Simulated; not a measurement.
**Sn: geometry relaxation**

Sn (P6₃/mmc, 2 atoms in the cell), computed with DFT, PBEsol, PAW with the program's default frozen-core files, scalar-relativistic, no spin polarisation.

Its volume is 0.45 times that of the source entry. It belongs to a series of runs on one base structure; here: shape and atoms relaxed at 0.45 of the volume. Figures and captions count atoms from 1; the log counts them from 0 in places.

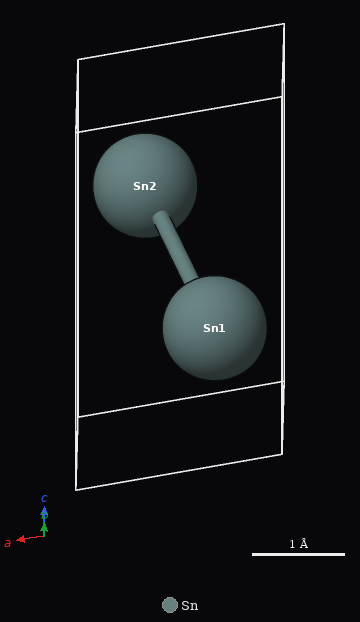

*The structure as given in the input (ball-and-stick view of the cell of the calculation, seen at an oblique angle; atoms are numbered from 1 in the order of the input). An atom can appear more than once, as a periodic image.*

Near neighbours in the periodic cell (some may lie outside the picture): Sn has 12 Sn at 2.53 to 2.58 Å.

### Input
```yaml
crystal:
  lattice:
    - [2.5811070298, 0.0, 0.0]
    - [-1.2905535149, 2.2353042577, 0.0]
    - [0.0, 0.0, 4.0957082615]
  atoms:
    - { symbol: Sn, position: [0.3333333333, 0.6666666667, 0.25] }
    - { symbol: Sn, position: [0.6666666667, 0.3333333333, 0.75] }
kpoints:
  mp_grid: { grid: [13, 13, 7] }
scf:
  occupations: { method: fermi_dirac, width: 0.1 }
hamiltonian:
  xc: pbesol
  pseudopotentials: { kind: paw }
output:
  forces: true
  stress: true
  write_density: true
  write_potential: true
  elf: true
  volumetric_format: npy
relax:
  f_tol: 0.005
  max_steps: 30
  cell: { stress_tol: 0.64, fix: [volume] }
```

Hardware: 1 thread of Arm Neoverse V1, 112 GiB of memory available, shared host.

Launch command:
```bash
dft run input.yaml --threads 1 --pin off --max-ram 2048MiB --backend cpu --events-out ev --progress --plain --runs-dir out
```

### The program's output
```
Engine: dft, aarch64-unknown-linux-gnu
Pseudopotentials: kind: paw
Pseudopotential: Sn, paw, valence charge 14, recommended cutoff 420 eV (normal), Sn.paw
Functional definition: PBEsol
  exchange = pbesol_x
  correlation = pbesol_c
Crystal: 2 atoms, lattice volume = 23.630 Å³
Basis set: ecut = 420 eV, 463 PW (Γ), exchange–correlation on 36×36×60 points (8 copies of the dense FFT grid, shifted against one another)
Bands: 18, of which v1, the nominal top of the filled ones, is band 14 counted from 1 (13 counted from 0)
Symmetry: 24 space group operations
Space group: P63/mmc (ITA 194), of the structure as read, at distance tolerance 2.9e-5 Å
k-points: 84 of 1183
Non-local potential: Sn, projectors of the file, l = 0: 2, l = 1: 2, l = 2: 2, l = 3: 2
PAW form: soft (Blöchl's): semilocal exchange-correlation on the pseudo side does not see the compensation charge
PAW frozen core: Sn, regenerated for the run's functional, and the local potential with it (the file was generated under x = pbe(κ = 0.804, μ = 0.2195149727645171), c = pbe(β = 0.06672455060314922))
PAW one-centre angular grid: Sn, 590 points (default); XC on 64 Gauss nodes
Initial density: superposition of atomic densities (neutral atoms: chi_scale 0, normalization atom), corrected by the library's trained network
Initial wavefunctions: pseudopotential atomic-orbital guess
Functional: x = pbesol(κ = 0.804, μ = 0.12345679012345678), c = pbesol(β = 0.046)
SCF iter   1: F=—  HF=-11886.982642 eV  |F-HF|=—  |Δ(HF+E_count)|=         —  Δρ=3.55e-2  dr2=1.14e-1  ethr=1.77e-3  ⟨swp⟩=6.8  Hψ=8331  notcnv=0
preconditioner: auto → none  [metal: Δε(μ)=0.140 eV  Ē_g=24.663 eV  σ=0.100 eV  W_gap=0.32  n_scr=2 (ndim 8)  ℏωp=40.4 eV  f_vac=0.000  D(μ)=0.46/eV (n_scr^D=2)  sad-step TF]
SCF iter   2: F=—  HF=-11886.976052 eV  |F-HF|=—  |Δ(HF+E_count)|=   6.59e-3  Δρ=2.10e-2  dr2=4.06e-2  ethr=4.05e-4  ⟨swp⟩=1.6  Hψ=2274  notcnv=0  defer=4
SCF iter   3: F=—  HF=-11886.962972 eV  |F-HF|=—  |Δ(HF+E_count)|=   1.31e-2  Δρ=6.97e-4  dr2=6.33e-5  ethr=1.45e-4  ⟨swp⟩=1.3  Hψ=1683  notcnv=0  defer=5
SCF iter   4: F=—  HF=-11886.963209 eV  |F-HF|=—  |Δ(HF+E_count)|=   2.37e-4  Δρ=2.71e-4  dr2=1.14e-5  ethr=2.26e-7  ⟨swp⟩=3.5  Hψ=3019  notcnv=0  defer=5
iter 5 did not close the SCF: its close was put off for the readings that it lacked (scf_convergence_deferred on its scf_iter line)
SCF iter   5: F=-11886.963204 eV  HF=-11886.963204 eV  |F-HF|=2.56e-8  |Δ(HF+E_count)|=   4.87e-6  Δρ=2.67e-5  dr2=7.29e-8  ethr=4.06e-8  ⟨swp⟩=2.1  Hψ=2713  notcnv=0  defer=5
SCF iter   6: F=-11886.963204 eV  HF=-11886.963204 eV  |F-HF|=1.14e-9  |Δ(HF+E_count)|=   4.81e-8  Δρ=5.12e-6  dr2=1.75e-9  ethr=2.60e-10  ⟨swp⟩=10.3  Hψ=11701  notcnv=0
SCF 1 converged in 6 iterations: F = -11886.963204 eV  dr2 = 1.75e-9
  greatest PAW one-centre occupation: 0.994 electrons in one spin orbital (limit 2), on the Sn atom at site 1 (counted from 0), in its partial waves of l = 2
relax step   1: F+E_penalty+E_count = -11886.96320440 eV  Δ(F+E_penalty+E_count) = +0.000e0 eV  max|allowed force component| = 4.903e-16 eV/Å  Δτ_max = 0.0000 Å  P = +301.016 GPa  Ω = 23.630 Å³  fix = [volume]  reactions: volume +301.016 GPa  (6 SCF iters, accepted)
Basis set: ecut = 420 eV, 465 PW (Γ), exchange–correlation on 36×36×60 points (8 copies of the dense FFT grid, shifted against one another)
Initial density: handed on by an earlier stage of this run
Initial wavefunctions: those handed on with the density
iter 1 solved again at ethr=1.21e-6 eV; its pass at ethr=3.10e-3 eV (dr2=3.39e-4 eV) is discarded
SCF iter   1: F=—  HF=-11886.957911 eV  |F-HF|=—  |Δ(HF+E_count)|=         —  Δρ=1.85e-3  dr2=3.53e-4  ethr=1.21e-6  ⟨swp⟩=2.5  Hψ=11192  notcnv=0
preconditioner: auto → none  [metal: Δε(μ)=0.080 eV  Ē_g=24.711 eV  σ=0.100 eV  W_gap=0.20  n_scr=2 (ndim 8)  ℏωp=40.4 eV  f_vac=0.000  D(μ)=0.39/eV (n_scr^D=2)]
SCF iter   2: F=—  HF=-11886.957906 eV  |F-HF|=—  |Δ(HF+E_count)|=   5.21e-6  Δρ=8.88e-4  dr2=6.91e-5  ethr=1.21e-6  ⟨swp⟩=1.1  Hψ=1523  notcnv=0
SCF iter   3: F=—  HF=-11886.957913 eV  |F-HF|=—  |Δ(HF+E_count)|=   6.58e-6  Δρ=6.36e-5  dr2=2.78e-7  ethr=2.47e-7  ⟨swp⟩=2.1  Hψ=1881  notcnv=0
SCF iter   4: F=-11886.957913 eV  HF=-11886.957913 eV  |F-HF|=7.19e-9  |Δ(HF+E_count)|=   5.99e-7  Δρ=7.69e-6  dr2=8.35e-9  ethr=7.14e-10  ⟨swp⟩=13.6  Hψ=12160  notcnv=0
SCF 2 converged in 4 iterations: F = -11886.957913 eV  dr2 = 8.35e-9
  Residual-converged pass: ⟨swp⟩=1.1  Hψ=1855  notcnv=0  max |occ|·‖R‖ = 7.0e-9 eV (tolerance 1.0e-8 eV)  dr2=8.35e-9  dr2_onsite=2.85e-9  max |Δocc| = 6.5e-10
relax step   2: F+E_penalty+E_count = -11886.95791338 eV  Δ(F+E_penalty+E_count) = +5.291e-3 eV  max|allowed force component| = 3.331e-16 eV/Å  Δτ_max = 0.0000 Å  P = +300.788 GPa  Ω = 23.630 Å³  energy of the carried Pulay correction = +2.851e-4 eV  fix = [volume]  (4 SCF iters, dr2 threshold 2.00e-7 eV, rejected (line search))
iter 1 solved again at ethr=3.99e-7 eV; its pass at ethr=3.10e-3 eV (dr2=1.12e-4 eV) is discarded
SCF iter   1: F=—  HF=-11886.982240 eV  |F-HF|=—  |Δ(HF+E_count)|=         —  Δρ=9.25e-4  dr2=8.89e-5  ethr=3.99e-7  ⟨swp⟩=3.1  Hψ=10855  notcnv=0
preconditioner: auto → none  [metal: Δε(μ)=0.205 eV  Ē_g=24.720 eV  σ=0.100 eV  W_gap=0.46  n_scr=2 (ndim 8)  ℏωp=40.4 eV  f_vac=0.000  D(μ)=0.30/eV (n_scr^D=2)]
SCF iter   2: F=—  HF=-11886.982240 eV  |F-HF|=—  |Δ(HF+E_count)|=   2.94e-7  Δρ=4.45e-4  dr2=1.74e-5  ethr=3.18e-7  ⟨swp⟩=1.1  Hψ=1519  notcnv=0
SCF iter   3: F=—  HF=-11886.982244 eV  |F-HF|=—  |Δ(HF+E_count)|=   3.48e-6  Δρ=3.05e-5  dr2=5.68e-8  ethr=6.23e-8  ⟨swp⟩=1.9  Hψ=1751  notcnv=0
SCF iter   4: F=—  HF=-11886.982241 eV  |F-HF|=—  |Δ(HF+E_count)|=   3.01e-6  Δρ=5.08e-6  dr2=3.35e-9  ethr=1.17e-11  ⟨swp⟩=12.5  Hψ=11441  notcnv=0
SCF iter   5: F=-11886.982241 eV  HF=-11886.982241 eV  |F-HF|=2.55e-11  |Δ(HF+E_count)|=   1.77e-9  Δρ=8.19e-7  dr2=3.18e-11  ethr=1.17e-11  ⟨swp⟩=10.0  Hψ=9423  notcnv=0
SCF 3 converged in 5 iterations: F = -11886.982241 eV  dr2 = 3.18e-11
relax step   3: F+E_penalty+E_count = -11886.98224066 eV  Δ(F+E_penalty+E_count) = -1.904e-2 eV  max|allowed force component| = 5.551e-16 eV/Å  Δτ_max = 0.0000 Å  P = +300.656 GPa  Ω = 23.630 Å³  energy of the carried Pulay correction = +1.391e-4 eV  fix = [volume]  reactions: volume +300.656 GPa  (5 SCF iters, accepted)
iter 1 solved again at ethr=1.24e-9 eV; its pass at ethr=3.10e-3 eV (dr2=3.46e-7 eV) is discarded
SCF iter   1: F=—  HF=-11886.982330 eV  |F-HF|=—  |Δ(HF+E_count)|=         —  Δρ=6.44e-5  dr2=3.81e-7  ethr=1.24e-9  ⟨swp⟩=3.7  Hψ=10805  notcnv=0
preconditioner: auto → none  [metal: Δε(μ)=0.180 eV  Ē_g=24.722 eV  σ=0.100 eV  W_gap=0.41  n_scr=2 (ndim 8)  ℏωp=40.4 eV  f_vac=0.000  D(μ)=0.30/eV (n_scr^D=2)]
SCF iter   2: F=-11886.982330 eV  HF=-11886.982330 eV  |F-HF|=1.59e-8  |Δ(HF+E_count)|=   1.18e-7  Δρ=3.12e-5  dr2=7.38e-8  ethr=7.14e-10  ⟨swp⟩=11.0  Hψ=10894  notcnv=0
SCF 4 converged in 2 iterations: F = -11886.982330 eV  dr2 = 7.38e-8
relax step   4: F+E_penalty+E_count = -11886.98233018 eV  Δ(F+E_penalty+E_count) = -8.952e-5 eV  max|allowed force component| = 3.146e-16 eV/Å  Δτ_max = 0.0000 Å  P = +300.667 GPa  Ω = 23.630 Å³  energy of the carried Pulay correction = +1.289e-4 eV  fix = [volume]  reactions: volume +300.667 GPa  (2 SCF iters, dr2 threshold 2.00e-7 eV, accepted)
Initial wavefunctions: pseudopotential atomic-orbital guess (no wavefunctions were taken with the density)
iter 1 solved again at ethr=6.48e-9 eV; its pass at ethr=3.10e-3 eV (dr2=1.81e-6 eV) is discarded
SCF iter   1: F=—  HF=-11886.982217 eV  |F-HF|=—  |Δ(HF+E_count)|=         —  Δρ=5.40e-5  dr2=1.26e-7  ethr=6.48e-9  ⟨swp⟩=6.8  Hψ=14295  notcnv=0
SCF iter   2: F=—  HF=-11886.982216 eV  |F-HF|=—  |Δ(HF+E_count)|=   8.79e-7  Δρ=2.72e-5  dr2=2.74e-8  ethr=4.50e-10  ⟨swp⟩=2.3  Hψ=1965  notcnv=0
SCF iter   3: F=-11886.982216 eV  HF=-11886.982216 eV  |F-HF|=5.82e-11  |Δ(HF+E_count)|=   3.69e-8  Δρ=1.55e-6  dr2=1.16e-10  ethr=1.17e-11  ⟨swp⟩=12.8  Hψ=12640  notcnv=0
SCF 5 converged in 3 iterations: F = -11886.982216 eV  dr2 = 1.16e-10
relax step   5: F+E_penalty+E_count = -11886.98221620 eV  Δ(F+E_penalty+E_count) = +1.140e-4 eV  max|allowed force component| = 2.961e-16 eV/Å  Δτ_max = 0.0000 Å  P = +300.653 GPa  Ω = 23.630 Å³  fix = [volume]  reactions: volume +300.653 GPa  stress off target by 1.46e-1 GPa on what of the cell is left free  SCF on the basis re-selected at this cell (its energy is not comparable with the rows above)  (3 SCF iters)
```

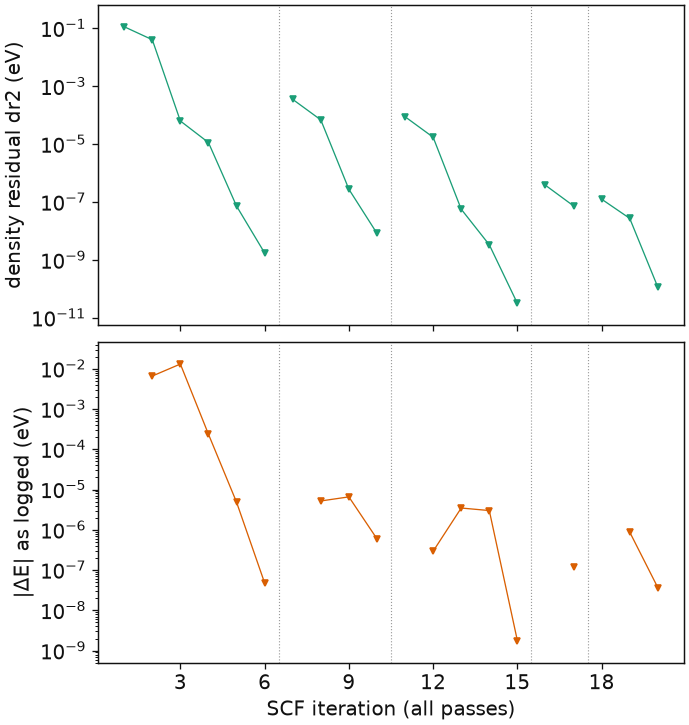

*Convergence of the self-consistent field: density residual dr2 and size of the energy change against the SCF iteration. The dotted lines part the SCF passes of the relaxation: geometry steps, rejected trials and re-solves on a re-selected basis.*

The 5 passes take 2 to 6 iterations each, 20 in all.

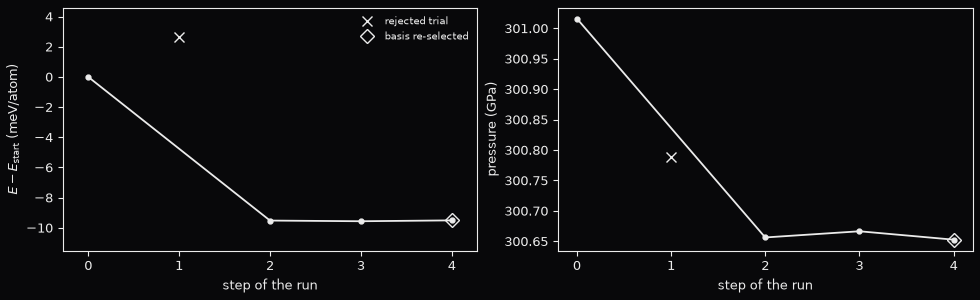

*Progress of the relaxation, step by step (the first geometry is step 0 here and step 1 in the log).*

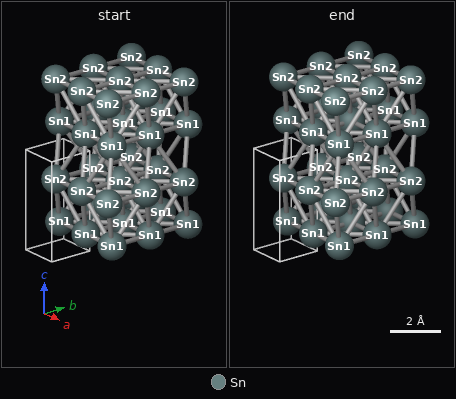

*Before (left) and after (right) the relaxation, at one scale (ball-and-stick view of the cell of the calculation, repeated 3 × 3 × 2, seen slightly off an axis).*

The atoms keep their places relative to the cell (all moves are under 0.005 Å). The drawn cell changes at constant volume: a = b 2.581 → 2.565 Å (−0.6 %), c 4.096 → 4.146 Å (+1.2 %). Among the contacts that change: Sn1–Sn1 2.581 → 2.565 Å, Sn1–Sn2 2.533 → 2.548 Å. The space group stays P6_3/mmc (No. 194). The energy falls by 9.6 meV per atom in 3 geometry steps. All forces vanish by symmetry, so only the cell relaxes. Pressure: 301.02 GPa at the start and 300.65 GPa at the end. The line search rejected the trial step at point 1 (counted from 0) and went back. A last SCF at the same geometry on a re-selected plane-wave basis shifts the energy by +0.1 meV per atom. (Atoms are counted from 1 in the order of the input.)

```
basis re-selected at this cell: Δ(F+E_penalty+E_count) = +1.140e-4 eV, ΔP = -0.014 GPa vs the last step (what re-selecting the basis moved, of the pressure what is left beyond the Pulay correction that the steps carried, after the strain that the cell walked since its last selection, with what the two solves' SCF thresholds leave and, on support functions, any second-order correction that the steps lacked; it is no measure of the basis error at this ecutwfc). This SCF's stress stands 1.46e-1 GPa from its target on what of the cell is left free (relax.cell.stress_tol is 6.40e-1 GPa) and its largest allowed force component is 2.96e-16 eV/Å (relax.f_tol is 5.00e-3 eV/Å): within both
SCF converged after 3 iterations
Free energy (F): -11886.982216 eV
Harris-Foulkes:  -11886.982216 eV  (|F-HF|=5.82e-11)
Internal energy: -11886.971075 eV  (E = F + TS)
E sigma→0 (E₀):  -11886.976646 eV
Entropy (-TS):   -0.011141 eV (-5.571 meV/atom)
Fermi energy:    30.207977 eV
--- Per-component energies (eV) ---
  E_band       = 300.802595
  E_kinetic    = 422.466512
  E_local      = -392.912535  (includes V_loc(G=0)·N_el)
  E_nonlocal   = -55.912026
  E_hartree    = 628.480111
  E_xc         = -779.496512
  E_vxc        = -220.838097  (∫ρ·V_xc dr)
  E_paw        = -8131.334714  (= ΣΔE_a)
  E_vpaw       = -708.961823  (= ΣTr[D̂ρ^β])
  E_aug_tail   = -0.000001  (compensation charges beyond the density's cutoff)
  E_ewald      = -3578.831589
  E_core_change = 0.569680  (= ΣΔE_core)
  E_smearing   = -0.011141  (= −TS)
  E_closure    = -0.000000  (closes the sum)
  Σ components = -11886.982216   (vs F -11886.982216, Δ=0.00e0)
--- Forces (eV/Å), atoms counted from 1 ---
  atom   1  Sn     0.00000000    -0.00000000     0.00000000
  atom   2  Sn    -0.00000000     0.00000000    -0.00000000
  max |Σ_I F_I| component: 0.00e0 eV/Å
--- Stress (GPa, compression-positive) ---
      300.579872       0.000000      -0.000000
        0.000000     300.579872      -0.000000
       -0.000000      -0.000000     300.798405
  P = ⅓ Tr σ = 300.6527 GPa (3006.527 kbar)
--- Band table (eV; the first three rows and the last of 84) ---
  k-point 0: bands = ["5.0638", "5.7742", "5.8606", "5.8606", "6.0304", "6.0304", "6.2670", "6.2670", "7.1968", "7.1968", "9.1582", "18.6937", "21.5945", "38.8275", "41.0453", "41.0453", "41.0884", "41.1572"]
  k-point 1: bands = ["5.1063", "5.7567", "5.8138", "5.8138", "5.9962", "5.9962", "6.3692", "6.3692", "7.1778", "7.1778", "9.3653", "16.9787", "23.6396", "38.6393", "40.5085", "40.7584", "41.1452", "41.1452"]
  k-point 2: bands = ["5.2240", "5.6890", "5.7603", "5.7603", "5.9125", "5.9125", "6.5778", "6.5778", "7.1118", "7.1118", "10.0087", "14.6781", "26.9207", "37.4062", "39.1396", "40.0468", "41.4553", "41.4553"]
  k-point 83: bands = ["5.3182", "5.3263", "5.7337", "5.9660", "6.1842", "6.3119", "6.5139", "6.5325", "7.2060", "7.2642", "21.6121", "22.6361", "24.7802", "24.9432", "26.0993", "26.3417", "38.1219", "39.3153"]
--- Relaxed structure (4 steps of the walk, 3 accepted, 1 SCFs on fresh bases) ---
  F+E_penalty+E_count = -11886.98221620 eV   max|allowed force component| = 2.961e-16 eV/Å   (the final SCF, on the basis selected at the relaxed cell)
  cell:  # Å, volume = 23.6304 Å³
    - [2.5653495555306103, 1.0826862606164162e-34, 1.3627411066958624e-32]
    - [-1.2826747777653051, 2.221657884676627, -6.91371980612168e-33]
    - [2.162401614707211e-32, -1.8325437412772977e-34, 4.146177974273639]
  atoms:
    - { symbol: Sn, position: [0.33333333333333326, 0.6666666666666665, 0.25] }
    - { symbol: Sn, position: [0.6666666666666666, 0.33333333333333326, 0.7499999999999999] }
```

### File rho_z.tsv
```
# z_ang	rho[e/angstrom^3]
# format = dft-planar-average/11
# lattice	2.565349556	0.000000000	0.000000000
# lattice	-1.282674778	2.221657885	-0.000000000
# lattice	0.000000000	-0.000000000	4.146177974
# sites	2
# site	50	0.000000000	1.481105256	1.036544494
# site	50	1.282674778	0.740552628	3.109633481
0.000000	4.496548e-1
0.138206	4.750422e-1
0.276412	5.641425e-1
0.414618	7.514977e-1
0.552824	1.072668e0
0.691030	1.518242e0
0.829236	1.985829e0
0.967442	2.294596e0
1.105647	2.294596e0
1.243853	1.985829e0
1.382059	1.518242e0
1.520265	1.072668e0
1.658471	7.514977e-1
1.796677	5.641425e-1
1.934883	4.750422e-1
2.073089	4.496548e-1
2.211295	4.750422e-1
2.349501	5.641425e-1
2.487707	7.514977e-1
2.625913	1.072668e0
2.764119	1.518242e0
2.902325	1.985829e0
3.040531	2.294596e0
3.178736	2.294596e0
3.316942	1.985829e0
3.455148	1.518242e0
3.593354	1.072668e0
3.731560	7.514977e-1
3.869766	5.641425e-1
4.007972	4.750422e-1
```

### Trajectory as extended XYZ (Å, eV, eV/Å), 5 frames, from step=1 to step=5
```
2
Lattice="2.5811 0.0000 0.0000 -1.2906 2.2353 0.0000 0.0000 0.0000 4.0957" Properties=species:S:1:pos:R:3:forces:R:3 step=1 energy=-11886.96320 pressure_GPa=301.02
Sn    0.0000    1.4902    1.0239    0.0000   0.0000   0.0000
Sn    1.2906    0.7451    3.0718    0.0000   0.0000   0.0000
2
Lattice="2.5466 0.0000 0.0000 -1.2733 2.2054 0.0000 0.0000 0.0000 4.2074" Properties=species:S:1:pos:R:3:forces:R:3 step=2 energy=-11886.95791 pressure_GPa=300.79 accepted=F
Sn    0.0000    1.4703    1.0518    0.0000   0.0000   0.0000
Sn    1.2733    0.7351    3.1555    0.0000   0.0000   0.0000
2
Lattice="2.5641 0.0000 0.0000 -1.2821 2.2206 0.0000 0.0000 0.0000 4.1502" Properties=species:S:1:pos:R:3:forces:R:3 step=3 energy=-11886.98224 pressure_GPa=300.66
Sn    0.0000    1.4804    1.0375    0.0000   0.0000   0.0000
Sn    1.2821    0.7402    3.1126    0.0000   0.0000   0.0000
2
Lattice="2.5654 0.0000 0.0000 -1.2827 2.2217 0.0000 0.0000 0.0000 4.1462" Properties=species:S:1:pos:R:3:forces:R:3 step=4 energy=-11886.98233 pressure_GPa=300.67
Sn    0.0000    1.4811    1.0365    0.0000   0.0000   0.0000
Sn    1.2827    0.7406    3.1096    0.0000   0.0000   0.0000
2
Lattice="2.5654 0.0000 0.0000 -1.2827 2.2217 0.0000 0.0000 0.0000 4.1462" Properties=species:S:1:pos:R:3:forces:R:3 step=5 energy=-11886.98222 pressure_GPa=300.65
Sn    0.0000    1.4811    1.0365    0.0000   0.0000   0.0000
Sn    1.2827    0.7406    3.1096    0.0000   0.0000   0.0000
```

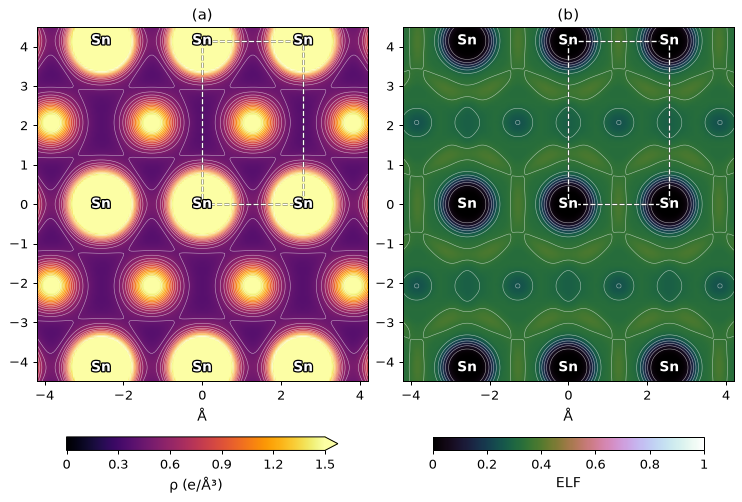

*(a) valence electron density; (b) electron localisation function on the (100) plane of the conventional cell.*

Atoms in the plane: Sn. Sn–Sn (2.57 Å): ρ at the midpoint is about 0.5 e/Å³; the ELF is about 0.40 at the midpoint, which marks nearly free electrons, as in a simple metal. Away from the nuclei the density in this plane falls to 0.38 e/Å³ at its lowest. Core electrons are frozen (PAW), so the fields are smoothed inside the atomic spheres.

### Key numbers

- outcome: converged
- space group (tolerance 0.01 Å): P6₃/mmc (194)
- electrons treated: 28
- free energy: −11886.9822 eV
- Fermi energy: 30.208 eV
- pressure: 300.65 GPa
- final volume: 23.63 Å³
- largest force (length of the vector) at the end: under 0.001 eV/Å
- final cell: a = 2.565 Å, b = 2.565 Å, c = 4.146 Å, α = 90.00°, β = 90.00°, γ = 120.00°
- wall time: 13 s
- peak memory: 0.3 GiB

### Remarks

The cell is under a pressure of 301 GPa at this level, so it is not at its equilibrium volume.
